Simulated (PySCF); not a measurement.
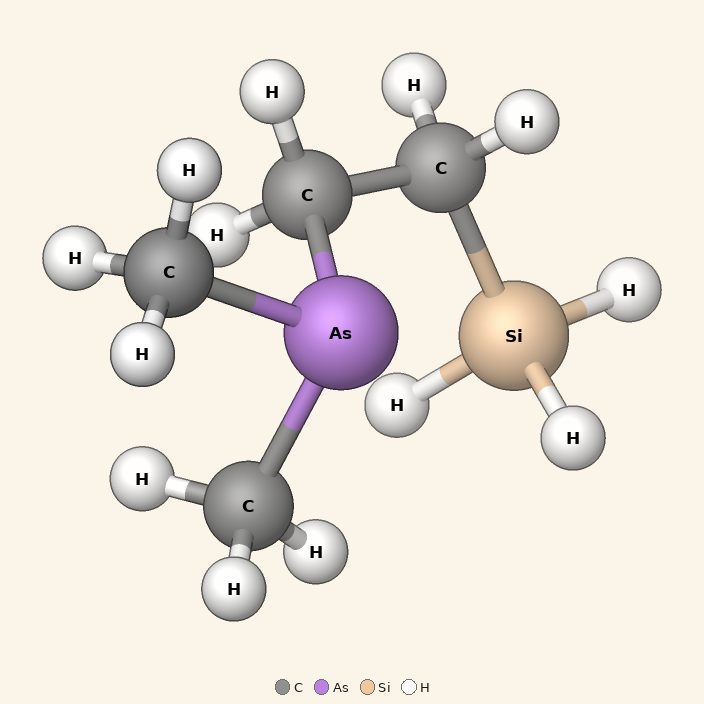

A ball-and-stick model of a molecule. Every bond is drawn as one stick, whatever its order.

The geometry was computed by an optimisation with GFN2-xTB. No frequency run is at hand to confirm it as a minimum.

Give the formula.

C₄H₁₃AsSi, 19 atoms: 4 carbon, 13 hydrogen, 1 arsenic and 1 silicon.

Which point group does it belong to?

C1.

Write the SMILES.

C[As](C)CC[SiH3]

Does it have rings?

It has no ring.

Count the bonded pairs by element.

10 C–H, 3 C–As, 3 Si–H, 1 C–C, 1 C–Si.

The parts below concern this one geometry. Atoms keep their numbers from picture to picture.

## Geometry

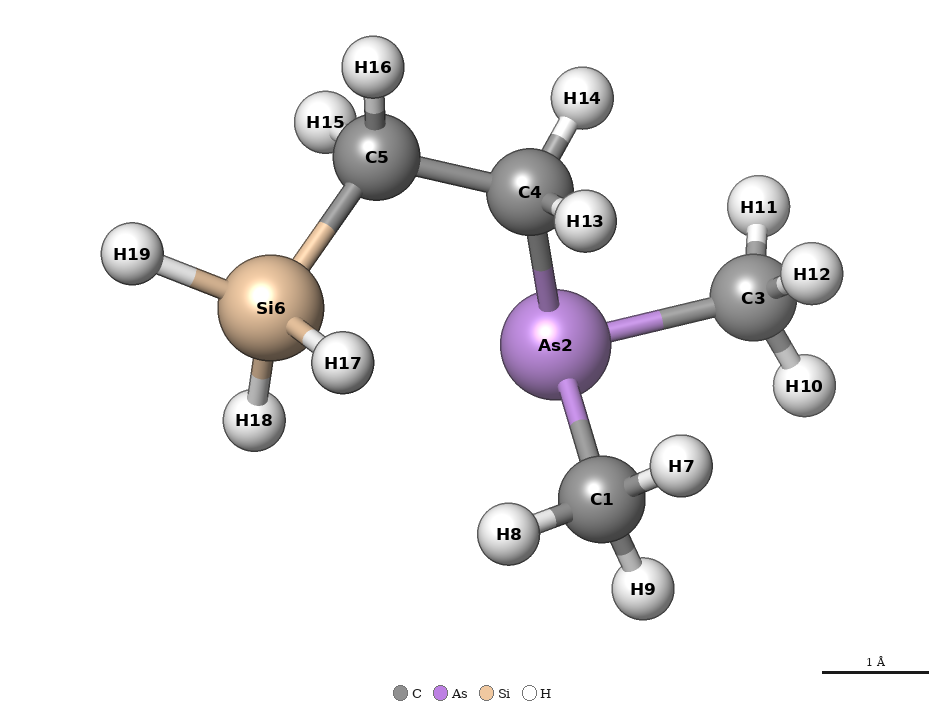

Atoms carry their numbers in the input. No frequency run is at hand to confirm it as a minimum.

List the bonds and their lengths. Leave out bonds to hydrogen.

```
  bond  length (Å)   order
C1–As2       1.974  single
As2–C3       1.975  single
As2–C4       1.991  single
 C4–C5       1.526  single
C5–Si6       1.899  single
```

## Dipole moment

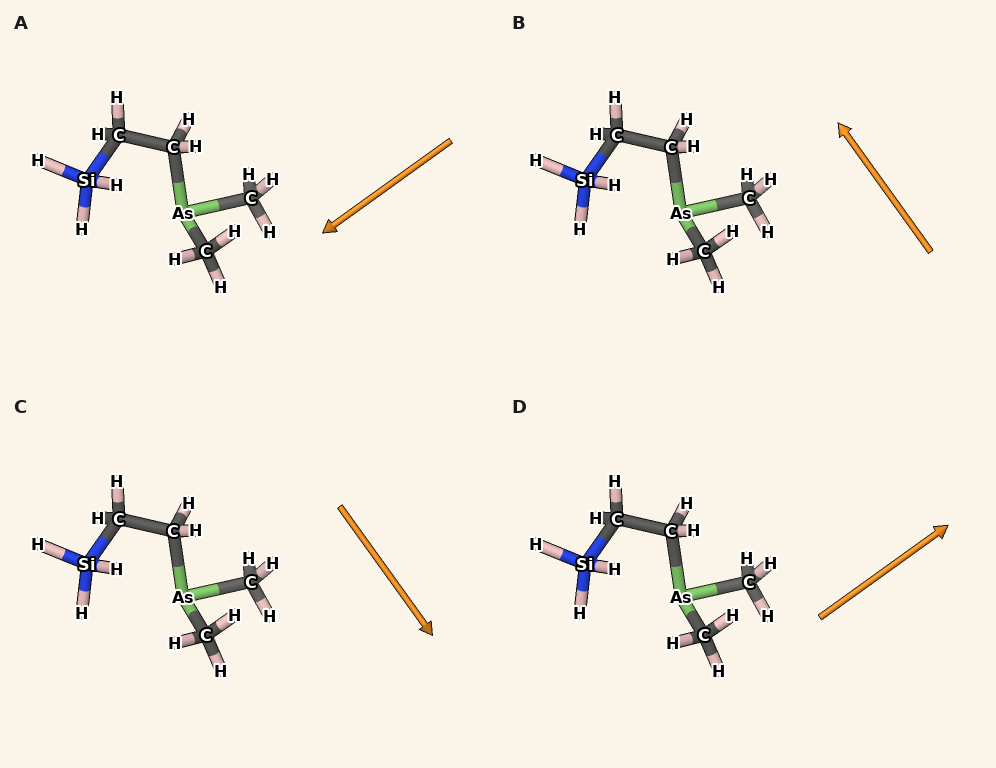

The same molecule four times, each with an arrow. No frequency run is at hand to confirm it as a minimum. Method: B3LYP/pcJ-1 (pcSseg-1 on As), gas phase (PySCF 2.14.0).

Which arrow points along the dipole moment, from the negative to the positive end?

D. The dipole moment is 1.15 D.

## Quadrupole coupling

No frequency run is at hand to confirm it as a minimum. Electric field gradients from the ground-state density, B3LYP/pcJ-1 (pcSseg-1 on As) (PySCF 2.14.0), non-relativistic apart from any core potentials.

Give the largest field-gradient component, the quadrupole coupling constant and the asymmetry for 75As at As2 (Q = 314 mb).

```
atom  V_zz (a.u.)  e²qQ/h (MHz)     η
 As2       −2.801        −206.6  0.04
```

## Spin–spin coupling

No frequency run is at hand to confirm it as a minimum. Method: B3LYP/pcJ-1 (pcSseg-1 on As) indirect spin-spin coupling, non-relativistic, gas phase (PySCF 2.14.0). Isotopes: 13C, 1H, 29Si.

Give the spin–spin coupling constants of these pairs, with the number of bonds between them: C5/Si6, Si6/H17, C4/Si6, Si6/H16, Si6/H13, Si6/H14.

| pair | bonds apart | J (Hz) |
| --- | --- | --- |
| C5, Si6 | 1 | −51.4 |
| Si6, H17 | 1 | −204.7 |
| C4, Si6 | 2 | 2.2 |
| Si6, H16 | 2 | 5.0 |
| Si6, H13 | 3 | −4.6 |
| Si6, H14 | 3 | −19.6 |

The geometry is semi-empirical. Around As, Si such bond lengths and angles can be off by a tenth of an ångström or more and by several degrees, and values that hang on the shape move with them.

Cost: the PySCF run behind this (19 atoms in its input) took 3 min (wall time) on one thread of Arm Neoverse V1, with a peak memory of 1.5 GiB. The host was shared with other jobs.
